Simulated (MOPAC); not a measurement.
**Run report: C$_{6}$H$_{18}$Sn$_{2}$, geometry relaxation (part 1 of 5)**

The run: geometry relaxation of C$_{6}$H$_{18}$Sn$_{2}$, SMILES [CH3][Sn]([CH3])([CH3])[Sn]([CH3])([CH3])[CH3]. Method and program: PM6-DH+, closed shell, dispersion DH+ (MOPAC 23.2.5).

The atoms were displaced at random from an optimised geometry.

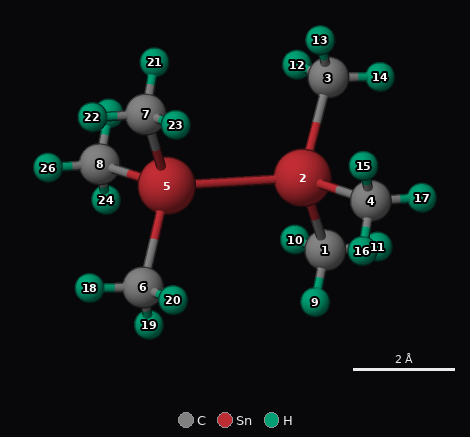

**Figure 1.** The starting structure (ball-and-stick view, seen at a tilt; atoms are numbered from 1 in the order of the input). Sticks mark near contacts. Bond lengths as drawn: C–H 1.06 to 1.10 Å, C–Sn 2.17 to 2.20 Å and Sn–Sn 2.81 Å.

## Input (run.mop)
```
PRECISE BONDS DISP CYCLES=300 GNORM=0.01 PM6-DH+ AUX(PRECISION=9) THREADS=1
optimise of C6H18Sn2

C     -0.941429    -2.427768    -1.492371
Sn    -0.414910    -1.296593     0.316564
C      1.122346    -2.415308     1.380935
C     -2.201641    -1.268852     1.595573
Sn     0.436848     1.309413    -0.310375
C     -1.152828     2.411858    -1.359129
C      0.937096     2.406251     1.489574
C      2.185347     1.277818    -1.590105
H     -1.745073    -1.930694    -2.051489
H     -0.086139    -2.511238    -2.131077
H     -1.278409    -3.411885    -1.222246
H      2.024010    -2.494904     0.755402
H      1.391501    -1.930160     2.294307
H      0.770372    -3.409014     1.576963
H     -2.003287    -0.756945     2.522472
H     -3.037708    -0.752957     1.127566
H     -2.518719    -2.254799     1.826941
H     -0.768868     3.416178    -1.589391
H     -1.382124     1.940873    -2.316190
H     -2.024635     2.493495    -0.764564
H      1.750013     1.937809     2.048920
H      1.286634     3.415504     1.235698
H      0.077183     2.509468     2.142477
H      1.990114     0.772289    -2.539252
H      3.010638     0.759411    -1.094079
H      2.494863     2.278627    -1.822039
```

Run on 1 thread of Arm Neoverse N1, 98 GiB of memory available, shared host.

Command:
```bash
mopac run.mop
```

## Output
```
MOPAC v23.2.5
PM6-DH+ CALCULATION RESULTS

 *  PM6-DH+    - CORRECT DISPERSION AND HYDROGEN BOND TERMS USING PM6-DH+
 *  PRECISE    - TIGHTER CRITERIA TO BE USED
 *  THREADS=1  - MULTI-THREADING NOT USED
 *  CYCLES=    - DO A MAXIMUM OF 300 STEPS
 *  GNORM      - EXIT WHEN GRADIENT NORM DROPS BELOW 0.010
 *  AUX        - OUTPUT AUXILIARY INFORMATION
 *  DISP       - PRINT DISPERSION AND HYDROGEN BOND ENERGIES
 *  BONDS      - FINAL BOND-ORDER MATRIX TO BE PRINTED
PRECISE BONDS DISP CYCLES=300 GNORM=0.01 PM6-DH+ AUX(PRECISION=9) THREADS=1
 optimise of C6H18Sn2

   ATOM   CHEMICAL          X               Y               Z
  NUMBER   SYMBOL      (ANGSTROMS)     (ANGSTROMS)     (ANGSTROMS)

     1       C         -0.94142900  *  -2.42776800  *  -1.49237100  *
     2      Sn         -0.41491000  *  -1.29659300  *   0.31656400  *
     3       C          1.12234600  *  -2.41530800  *   1.38093500  *
     4       C         -2.20164100  *  -1.26885200  *   1.59557300  *
     5      Sn          0.43684800  *   1.30941300  *  -0.31037500  *
     6       C         -1.15282800  *   2.41185800  *  -1.35912900  *
     7       C          0.93709600  *   2.40625100  *   1.48957400  *
     8       C          2.18534700  *   1.27781800  *  -1.59010500  *
     9       H         -1.74507300  *  -1.93069400  *  -2.05148900  *
    10       H         -0.08613900  *  -2.51123800  *  -2.13107700  *
    11       H         -1.27840900  *  -3.41188500  *  -1.22224600  *
    12       H          2.02401000  *  -2.49490400  *   0.75540200  *
    13       H          1.39150100  *  -1.93016000  *   2.29430700  *
    14       H          0.77037200  *  -3.40901400  *   1.57696300  *
    15       H         -2.00328700  *  -0.75694500  *   2.52247200  *
    16       H         -3.03770800  *  -0.75295700  *   1.12756600  *
    17       H         -2.51871900  *  -2.25479900  *   1.82694100  *
    18       H         -0.76886800  *   3.41617800  *  -1.58939100  *
    19       H         -1.38212400  *   1.94087300  *  -2.31619000  *
    20       H         -2.02463500  *   2.49349500  *  -0.76456400  *
    21       H          1.75001300  *   1.93780900  *   2.04892000  *
    22       H          1.28663400  *   3.41550400  *   1.23569800  *
    23       H          0.07718300  *   2.50946800  *   2.14247700  *
    24       H          1.99011400  *   0.77228900  *  -2.53925200  *
    25       H          3.01063800  *   0.75941100  *  -1.09407900  *
    26       H          2.49486300  *   2.27862700  *  -1.82203900  *

          CARTESIAN COORDINATES

    NO.       ATOM           X           Y           Z

     1         C         -0.9414     -2.4278     -1.4924
     2        Sn         -0.4149     -1.2966      0.3166
     3         C          1.1223     -2.4153      1.3809
     4         C         -2.2016     -1.2689      1.5956
     5        Sn          0.4368      1.3094     -0.3104
     6         C         -1.1528      2.4119     -1.3591
     7         C          0.9371      2.4063      1.4896
     8         C          2.1853      1.2778     -1.5901
     9         H         -1.7451     -1.9307     -2.0515
    10         H         -0.0861     -2.5112     -2.1311
    11         H         -1.2784     -3.4119     -1.2222
    12         H          2.0240     -2.4949      0.7554
    13         H          1.3915     -1.9302      2.2943
    14         H          0.7704     -3.4090      1.5770
    15         H         -2.0033     -0.7569      2.5225
    16         H         -3.0377     -0.7530      1.1276
    17         H         -2.5187     -2.2548      1.8269
    18         H         -0.7689      3.4162     -1.5894
    19         H         -1.3821      1.9409     -2.3162
    20         H         -2.0246      2.4935     -0.7646
    21         H          1.7500      1.9378      2.0489
    22         H          1.2866      3.4155      1.2357
    23         H          0.0772      2.5095      2.1425
    24         H          1.9901      0.7723     -2.5393
    25         H          3.0106      0.7594     -1.0941
    26         H          2.4949      2.2786     -1.8220

 "Third-Generation Hydrogen-Bonding Corrections for Semiempirical QM Methods and Force Fields"

           Empirical Formula: C6 H18 Sn2  =    26 atoms

      MOLECULAR POINT GROUP   :   D3d

      RHF CALCULATION, NO. OF DOUBLY OCCUPIED LEVELS = 25

          Geometry optimization using EF

          *********************************************
          *                                           *
          *                 WARNING                   *
          *                                           *
          *********************************************

          Dispersion parameters missing for Tin

          *********************************************
          *                                           *
          *              END OF WARNING               *
          *                                           *
          *********************************************

          DIAGONAL MATRIX USED AS START HESSIAN
```

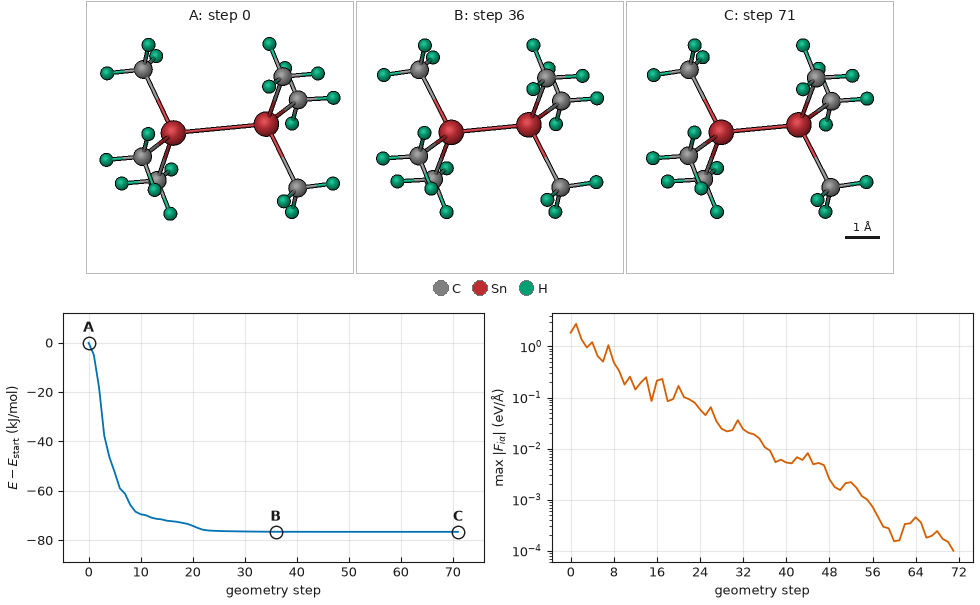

**Figure 2.** Frames of the relaxation (ball-and-stick view, seen at a tilt) above the curves, on which the letters mark them (steps are counted from 0).

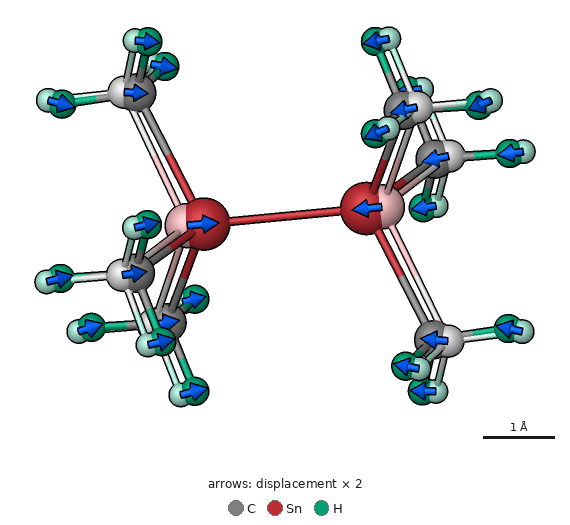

**Figure 3.** Start (faint) and end (solid) with the displacements as blue arrows, magnified 2 times (ball-and-stick view, seen at a tilt). The two geometries are laid on each other by the best rigid fit. Sn5 moves most after the best rigid fit: 0.24 Å. Largest moves by element: Sn 0.24 Å, H 0.21 Å, C 0.21 Å. Among the contacts that change: Sn2–Sn5 2.812 → 2.348 Å, C1–Sn2 2.198 → 2.165 Å, C4–H17 1.061 → 1.084 Å, C1–H9 1.098 → 1.083 Å. Among the angles that change: H18–C6–H19 106.5° → 108.8°. After 71 geometry steps the energy has fallen by 76.6 kJ/mol. The largest force component goes from 1.9 to under 0.0001 eV/Å. (Atoms are counted from 1 in the order of the input.)

```
 CYCLE:     1 TIME:   0.020 TIME LEFT:  2.00D  GRAD.:    84.404 HEAT:  10.91406
 CYCLE:     2 TIME:   0.012 TIME LEFT:  2.00D  GRAD.:   123.463 HEAT:  9.738085
 CYCLE:     3 TIME:   0.012 TIME LEFT:  2.00D  GRAD.:   104.652 HEAT:  6.596093
 CYCLE:     4 TIME:   0.012 TIME LEFT:  2.00D  GRAD.:    68.827 HEAT:  1.927178
 CYCLE:     5 TIME:   0.016 TIME LEFT:  2.00D  GRAD.:    56.028 HEAT:-0.1777597
 CYCLE:     6 TIME:   0.023 TIME LEFT:  2.00D  GRAD.:    48.528 HEAT: -1.612405
 CYCLE:     7 TIME:   0.012 TIME LEFT:  2.00D  GRAD.:    40.451 HEAT: -3.178665
 CYCLE:     8 TIME:   0.008 TIME LEFT:  2.00D  GRAD.:    54.353 HEAT: -3.709102
 CYCLE:     9 TIME:   0.016 TIME LEFT:  2.00D  GRAD.:    37.296 HEAT: -4.784637
 CYCLE:    10 TIME:   0.012 TIME LEFT:  2.00D  GRAD.:    23.461 HEAT: -5.441413
 CYCLE:    11 TIME:   0.020 TIME LEFT:  2.00D  GRAD.:    13.558 HEAT: -5.693875
 CYCLE:    12 TIME:   0.012 TIME LEFT:  2.00D  GRAD.:    18.511 HEAT: -5.790195
 CYCLE:    13 TIME:   0.012 TIME LEFT:  2.00D  GRAD.:    10.562 HEAT: -6.009238
 CYCLE:    14 TIME:   0.012 TIME LEFT:  2.00D  GRAD.:    11.807 HEAT: -6.134061
 CYCLE:    15 TIME:   0.020 TIME LEFT:  2.00D  GRAD.:    13.094 HEAT: -6.189534
 CYCLE:    16 TIME:   0.012 TIME LEFT:  2.00D  GRAD.:     6.294 HEAT: -6.314662
 CYCLE:    17 TIME:   0.012 TIME LEFT:  2.00D  GRAD.:    10.022 HEAT: -6.370945
 CYCLE:    18 TIME:   0.012 TIME LEFT:  2.00D  GRAD.:    12.814 HEAT: -6.428815
 CYCLE:    19 TIME:   0.012 TIME LEFT:  2.00D  GRAD.:     8.347 HEAT: -6.525985
 CYCLE:    20 TIME:   0.012 TIME LEFT:  2.00D  GRAD.:     7.371 HEAT: -6.625908
 CYCLE:    21 TIME:   0.012 TIME LEFT:  2.00D  GRAD.:     9.500 HEAT: -6.814354
 CYCLE:    22 TIME:   0.012 TIME LEFT:  2.00D  GRAD.:     8.822 HEAT: -7.025434
 CYCLE:    23 TIME:   0.012 TIME LEFT:  2.00D  GRAD.:     6.537 HEAT: -7.202330
 CYCLE:    24 TIME:   0.012 TIME LEFT:  2.00D  GRAD.:     6.514 HEAT: -7.265573
 CYCLE:    25 TIME:   0.008 TIME LEFT:  2.00D  GRAD.:     4.559 HEAT: -7.293581
 CYCLE:    26 TIME:   0.012 TIME LEFT:  2.00D  GRAD.:     3.158 HEAT: -7.316751
 CYCLE:    27 TIME:   0.012 TIME LEFT:  2.00D  GRAD.:     3.505 HEAT: -7.329492
 CYCLE:    28 TIME:   0.012 TIME LEFT:  2.00D  GRAD.:     2.297 HEAT: -7.339017
 CYCLE:    29 TIME:   0.012 TIME LEFT:  2.00D  GRAD.:     1.867 HEAT: -7.346628
 CYCLE:    30 TIME:   0.012 TIME LEFT:  2.00D  GRAD.:     1.825 HEAT: -7.356467
 CYCLE:    31 TIME:   0.012 TIME LEFT:  2.00D  GRAD.:     1.772 HEAT: -7.362042
 CYCLE:    32 TIME:   0.012 TIME LEFT:  2.00D  GRAD.:     2.070 HEAT: -7.369254
 CYCLE:    33 TIME:   0.012 TIME LEFT:  2.00D  GRAD.:     1.712 HEAT: -7.374462
 CYCLE:    34 TIME:   0.012 TIME LEFT:  2.00D  GRAD.:     1.483 HEAT: -7.379612
 CYCLE:    35 TIME:   0.012 TIME LEFT:  2.00D  GRAD.:     1.314 HEAT: -7.385287
 CYCLE:    36 TIME:   0.012 TIME LEFT:  2.00D  GRAD.:     1.107 HEAT: -7.388659
 CYCLE:    37 TIME:   0.012 TIME LEFT:  2.00D  GRAD.:     0.761 HEAT: -7.391006
 CYCLE:    38 TIME:   0.012 TIME LEFT:  2.00D  GRAD.:     0.575 HEAT: -7.392010
 CYCLE:    39 TIME:   0.008 TIME LEFT:  2.00D  GRAD.:     0.460 HEAT: -7.392559
 CYCLE:    40 TIME:   0.012 TIME LEFT:  2.00D  GRAD.:     0.383 HEAT: -7.393010
 CYCLE:    41 TIME:   0.012 TIME LEFT:  2.00D  GRAD.:     0.367 HEAT: -7.393528
 CYCLE:    42 TIME:   0.012 TIME LEFT:  2.00D  GRAD.:     0.414 HEAT: -7.393910
 CYCLE:    43 TIME:   0.012 TIME LEFT:  2.00D  GRAD.:     0.449 HEAT: -7.394366
 CYCLE:    44 TIME:   0.012 TIME LEFT:  2.00D  GRAD.:     0.484 HEAT: -7.394867
 CYCLE:    45 TIME:   0.012 TIME LEFT:  2.00D  GRAD.:     0.475 HEAT: -7.395441
 CYCLE:    46 TIME:   0.012 TIME LEFT:  2.00D  GRAD.:     0.420 HEAT: -7.396016
 CYCLE:    47 TIME:   0.008 TIME LEFT:  2.00D  GRAD.:     0.402 HEAT: -7.396512
 CYCLE:    48 TIME:   0.016 TIME LEFT:  2.00D  GRAD.:     0.304 HEAT: -7.396865
 CYCLE:    49 TIME:   0.008 TIME LEFT:  2.00D  GRAD.:     0.195 HEAT: -7.397038
 CYCLE:    50 TIME:   0.012 TIME LEFT:  2.00D  GRAD.:     0.103 HEAT: -7.397093
 CYCLE:    51 TIME:   0.012 TIME LEFT:  2.00D  GRAD.:     0.089 HEAT: -7.397113
 CYCLE:    52 TIME:   0.008 TIME LEFT:  2.00D  GRAD.:     0.093 HEAT: -7.397130
 CYCLE:    53 TIME:   0.012 TIME LEFT:  2.00D  GRAD.:     0.101 HEAT: -7.397153
 CYCLE:    54 TIME:   0.012 TIME LEFT:  2.00D  GRAD.:     0.104 HEAT: -7.397183
 CYCLE:    55 TIME:   0.008 TIME LEFT:  2.00D  GRAD.:     0.085 HEAT: -7.397205
 CYCLE:    56 TIME:   0.012 TIME LEFT:  2.00D  GRAD.:     0.065 HEAT: -7.397223
 CYCLE:    57 TIME:   0.012 TIME LEFT:  2.00D  GRAD.:     0.050 HEAT: -7.397228
 CYCLE:    58 TIME:   0.012 TIME LEFT:  2.00D  GRAD.:     0.037 HEAT: -7.397236
 CYCLE:    59 TIME:   0.008 TIME LEFT:  2.00D  GRAD.:     0.026 HEAT: -7.397238
 CYCLE:    60 TIME:   0.012 TIME LEFT:  2.00D  GRAD.:     0.021 HEAT: -7.397241
 CYCLE:    61 TIME:   0.012 TIME LEFT:  2.00D  GRAD.:     0.013 HEAT: -7.397241
 CYCLE:    62 TIME:   0.008 TIME LEFT:  2.00D  GRAD.:     0.012 HEAT: -7.397242
 CYCLE:    63 TIME:   0.012 TIME LEFT:  2.00D  GRAD.:     0.019 HEAT: -7.397243
 CYCLE:    64 TIME:   0.012 TIME LEFT:  2.00D  GRAD.:     0.018 HEAT: -7.397244
 CYCLE:    65 TIME:   0.012 TIME LEFT:  2.00D  GRAD.:     0.034 HEAT: -7.397247
 CYCLE:    66 TIME:   0.008 TIME LEFT:  2.00D  GRAD.:     0.023 HEAT: -7.397248
 CYCLE:    67 TIME:   0.012 TIME LEFT:  2.00D  GRAD.:     0.015 HEAT: -7.397252
 CYCLE:    68 TIME:   0.012 TIME LEFT:  2.00D  GRAD.:     0.014 HEAT: -7.397253
 CYCLE:    69 TIME:   0.008 TIME LEFT:  2.00D  GRAD.:     0.015 HEAT: -7.397256
 CYCLE:    70 TIME:   0.012 TIME LEFT:  2.00D  GRAD.:     0.012 HEAT: -7.397256
 CYCLE:    71 TIME:   0.012 TIME LEFT:  2.00D  GRAD.:     0.010 HEAT: -7.397256
 CYCLE:    72 TIME:   0.012 TIME LEFT:  2.00D  GRAD.:     0.007 HEAT: -7.397257

     GRADIENT =  0.00688 IS LESS THAN CUTOFF =  0.01000

 -------------------------------------------------------------------------------
 PRECISE BONDS DISP CYCLES=300 GNORM=0.01 PM6-DH+ AUX(PRECISION=9) THREADS=1
 optimise of C6H18Sn2

     GEOMETRY OPTIMISED USING EIGENVECTOR FOLLOWING (EF).
     SCF FIELD WAS ACHIEVED

                              PM6-DH+ CALCULATION

          FINAL HEAT OF FORMATION =         -7.39726 KCAL/MOL =     -30.95012 KJ/MOL

          TOTAL ENERGY            =     -26011.13632 KCAL/MOL = ELECTRONIC ENERGY + CORE-CORE REPULSION
          ENERGY OF ATOMS         =      26005.99542 KCAL/MOL
                              SUM =         -5.14090 KCAL/MOL
          DISPERSION ENERGY       =         -2.25636 KCAL/MOL
                              SUM =         -7.39726 KCAL/MOL = FINAL HEAT OF FORMATION

          TOTAL ENERGY            =      -1127.94963 EV
          ELECTRONIC ENERGY       =      -5916.20499 EV
          CORE-CORE REPULSION     =       4788.25537 EV
          COSMO AREA              =        224.29 SQUARE ANGSTROMS
          COSMO VOLUME            =        256.42 CUBIC ANGSTROMS

          GRADIENT NORM           =          0.00688          =       0.00135 PER ATOM
          IONIZATION POTENTIAL    =          9.564051 EV
          HOMO LUMO ENERGIES (EV) =         -9.564  0.690
          NO. OF FILLED LEVELS    =         25
          MOLECULAR WEIGHT        =        327.5882         POINT GROUP:  D3d

          MOLECULAR DIMENSIONS (Angstroms)

            Atom       Atom       Distance
            H    18    H    14     7.29068
            H    25    H    16     6.30506
            H    23    H    10     5.85106

          SCF CALCULATIONS        =         76

          WALL-CLOCK TIME         =      0.867 SECONDS
          COMPUTATION TIME        =      0.863 SECONDS

   ATOM   CHEMICAL          X               Y               Z
  NUMBER   SYMBOL      (ANGSTROMS)     (ANGSTROMS)     (ANGSTROMS)

     1       C         -0.87358114  *  -2.23328006  *  -1.49625466  *
     2      Sn         -0.35680942  *  -1.08477352  *   0.26436241  *
     3       C          1.15772743  *  -2.22433689  *   1.31006675  *
     4       C         -2.11024523  *  -1.09658618  *   1.53371705  *
     5      Sn          0.35735741  *   1.08984224  *  -0.25947871  *
     6       C         -1.15884158  *   2.23057822  *  -1.30148846  *
     7       C          0.87744850  *   2.23672787  *   1.50122402  *
     8       C          2.10849669  *   1.10236802  *  -1.53196955  *
     9       H         -1.67815084  *  -1.74881522  *  -2.03503115  *
    10       H         -0.01211443  *  -2.32957139  *  -2.14505303  *
    11       H         -1.19911627  *  -3.22359855  *  -1.19852623  *
    12       H          2.04678008  *  -2.31302995  *   0.69848284  *
    13       H          1.41017761  *  -1.73973301  *   2.24482292  *
    14       H          0.77940163  *  -3.21782782  *   1.52265449  *
    15       H         -1.89887797  *  -0.58980089  *   2.46688948  *
    16       H         -2.93531954  *  -0.60388538  *   1.03487961  *
    17       H         -2.39337867  *  -2.12077164  *   1.74870406  *
    18       H         -0.78286586  *   3.22608588  *  -1.50873501  *
    19       H         -1.40880203  *   1.74988379  *  -2.23893315  *
    20       H         -2.04891841  *   2.31392248  *  -0.69064990  *
    21       H          1.68123147  *   1.75039486  *   2.03948572  *
    22       H          1.20492150  *   3.22646125  *   1.20368613  *
    23       H          0.01645784  *   2.33460097  *   2.15042743  *
    24       H          1.89538795  *   0.59636154  *  -2.46516813  *
    25       H          2.93439468  *   0.60915967  *  -1.03500260  *
    26       H          2.39137505  *   2.12669240  *  -1.74665327  *

                             CARTESIAN COORDINATES

   1    C       -0.873581144    -2.233280057    -1.496254655
   2   Sn       -0.356809425    -1.084773525     0.264362413
   3    C        1.157727429    -2.224336894     1.310066754
   4    C       -2.110245229    -1.096586176     1.533717050
   5   Sn        0.357357406     1.089842237    -0.259478715
   6    C       -1.158841577     2.230578216    -1.301488460
   7    C        0.877448504     2.236727866     1.501224023
   8    C        2.108496693     1.102368021    -1.531969551
   9    H       -1.678150842    -1.748815219    -2.035031150
  10    H       -0.012114426    -2.329571388    -2.145053033
  11    H       -1.199116272    -3.223598551    -1.198526233
  12    H        2.046780081    -2.313029953     0.698482844
  13    H        1.410177615    -1.739733012     2.244822920
  14    H        0.779401627    -3.217827820     1.522654488
  15    H       -1.898877969    -0.589800886     2.466889483
  16    H       -2.935319541    -0.603885380     1.034879615
  17    H       -2.393378671    -2.120771645     1.748704062
  18    H       -0.782865863     3.226085881    -1.508735014
  19    H       -1.408802034     1.749883792    -2.238933154
  20    H       -2.048918408     2.313922475    -0.690649904
  21    H        1.681231470     1.750394856     2.039485720
  22    H        1.204921496     3.226461245     1.203686133
  23    H        0.016457841     2.334600965     2.150427429
  24    H        1.895387952     0.596361544    -2.465168127
  25    H        2.934394680     0.609159675    -1.035002597
  26    H        2.391375050     2.126692402    -1.746653273

           Empirical Formula: C6 H18 Sn2  =    26 atoms

      MOLECULAR POINT GROUP   :   D3d

                  EIGENVALUES
 -24.53847 -24.29015 -23.69437 -23.69421 -23.40836 -23.40824 -17.07038 -14.17419
 -13.89969 -13.73366 -13.73362 -13.63043 -13.63010 -13.31781 -13.31764 -13.31607
 -13.28128 -13.28118 -13.26084 -13.25983 -10.66721 -10.66712  -9.99448  -9.99438
  -9.56405   0.68964   2.18730   2.21483   2.21500   3.33248   3.59580   3.59594
   6.29493   6.29969   6.29990   6.30397   6.30838   6.30844   6.31867   6.31870
   6.32075   6.32234   6.32480   6.32486   7.38262   7.42296   7.44936   7.44943
   7.48854   7.48857

              NET ATOMIC CHARGES AND DIPOLE CONTRIBUTIONS
```
